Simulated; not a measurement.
# Calculations on CH₇N₃Si

**1. Relaxation**

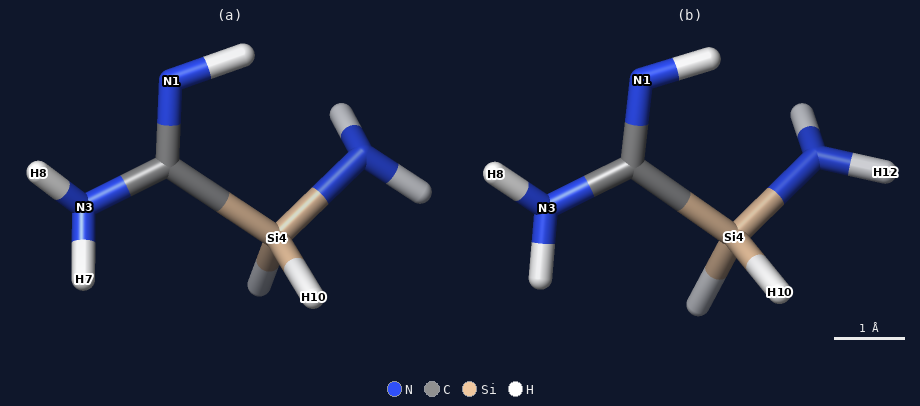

The structure of CH7N3Si before (left) and after (right) a relaxation, at one scale.

Style: stick. Shown at a tilt.

The run was meant to prepare an end point of a later path (torsion) calculation, from a guessed geometry; whether the relaxed structure still is that end point isn't judged here.

Theory: RKS B3LYP-D4/def2-SVP. Set-up: no spin polarisation; force threshold 0.015 eV/Å; at most 40 steps.

Question: Summarise the run.

Answer: After 9 accepted moves (12 points after the start) the energy has fallen by 0.754 eV. The largest force component goes from 5.1 to 0.013 eV/Å. The line search rejected the trial steps at points 2, 6, 11 of the run, counted from 0. The atom that moves furthest after the best rigid fit is an H atom (0.46 Å). By element the largest moves are H 0.46 Å, N 0.19 Å, C 0.09 Å, Si 0.04 Å. Among the contacts that change: H–Si 1.403 → 1.500 Å, H–N 1.108 → 1.024 Å, C–Si 1.986 → 1.912 Å, H–N 1.075 → 1.011 Å. Bond angles that change, for instance: Si–N–H 105.4° → 120.0°, N–Si–H 105.6° → 116.7°, Si–N–H 109.8° → 120.2°.

**2. Relaxation**

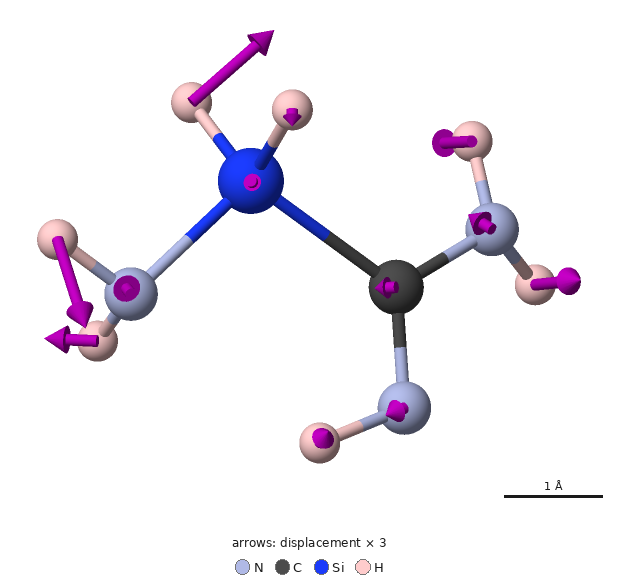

A relaxation of CH7N3Si. The starting structure is drawn; purple arrows show the displacements, 3 times their true length. The two geometries are superimposed by the best rigid fit.

The picture is a ball-and-stick view, seen at a tilt.

The run was meant to prepare an end point of a later path (torsion) calculation, from a guessed geometry; whether the relaxed structure still is that end point isn't judged here.

Computed with an electronic-structure code, RKS B3LYP-D4/def2-SVP. (no spin polarisation; force threshold 0.015 eV/Å; at most 40 steps)

> What did the optimiser do to the structure, and how much energy did it gain?

An H atom moves most after the best rigid fit: 0.40 Å. Largest moves by element: H 0.40 Å, N 0.14 Å, C 0.08 Å, Si 0.06 Å. Some distances before and after: H–Si 1.403 → 1.502 Å, H–N 1.108 → 1.025 Å, C–Si 1.986 → 1.911 Å, H–N 1.075 → 1.017 Å. Bond angles that change, for instance: Si–N–H 105.4° → 120.1°, N–Si–H 105.6° → 116.4°, Si–N–H 109.8° → 120.4°. Over 7 accepted moves (8 points after the start) the energy falls by 0.820 eV. The largest force component goes from 4 to 0.0072 eV/Å. The line search rejected the trial step at point 4 of the run, counted from 0.

**3. Path**

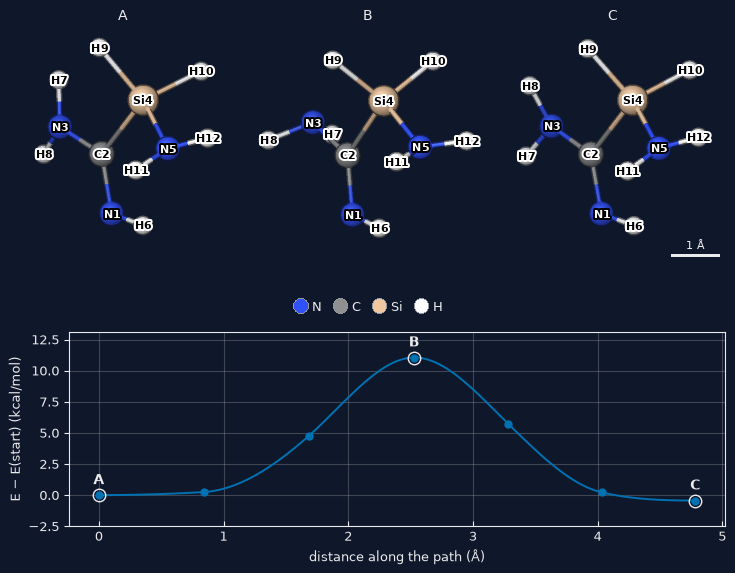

NEB run on CH7N3Si. Images are numbered from 0 (start) to 6 (end). Frames A to C are images 0, 3, 6. The picture is a ball-and-stick view, seen from a free direction.

All numbers below come from RKS B3LYP-D4/def2-SVP. Run with 5 movable images; climbing image; force threshold 0.05 eV/Å; iteration limit 60; starting path through a guess of the saddle point.

Question: What happens along the path, and what is the barrier?

Answer: The energy climbs by 11.1 kcal/mol to image 3 and then falls by 11.5 kcal/mol, so the end point sits at −0.4 kcal/mol. The motion is a rotation about the C2–N3 bond by about 170°. No bond forms or breaks between the ends. Among the angles between lasting bonds that change up to the highest image: H7–N3–H8 117.3° → 104.6°, C2–N3–H7 120.8° → 108.2°. The band is converged. At the top, the vibrational analysis gives one imaginary mode (449i cm⁻¹), as a transition state must have.

The run took 5.5 min on 2 threads of Arm Neoverse N1 (shared host), peak memory 0.25 GiB.
